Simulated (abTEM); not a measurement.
# Monolayer BAs: contrast against defocus

Monolayer BAs, with a = 3.390 Å in the plane. Simulated picture (abTEM, multislice) for a parallel beam of 60 keV electrons through the single layer, with a spherical aberration of −8.0 µm and a 35 mrad aperture. Underfocus counts as positive. On the right, the intensity at the marked columns in five pictures at separate settings of the focus.

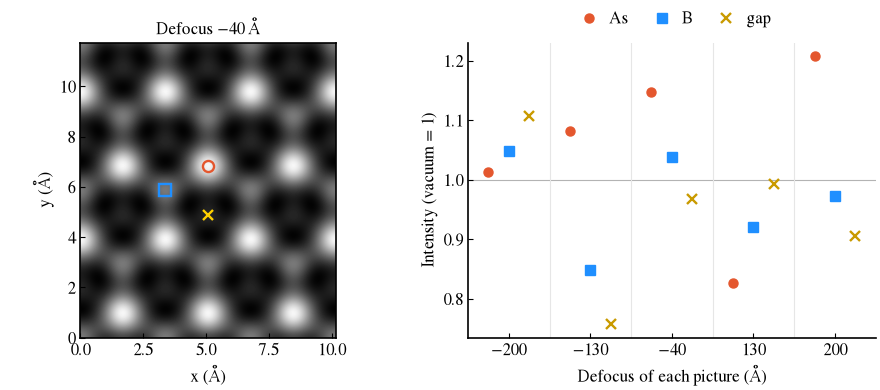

The As column is dark at a defocus of 130 Å (0.83 of the vacuum level) and bright at 200 Å (1.21). Whether atoms look dark or bright is a matter of focus, which is why such pictures are read beside a simulation. In the picture shown, the darkest of these places is the gap between the columns (0.97) and the brightest the As column (1.15).

Run time: 7.4 s on 1 thread of Arm Neoverse N1, shared host (abTEM, HRTEM image, BAs).
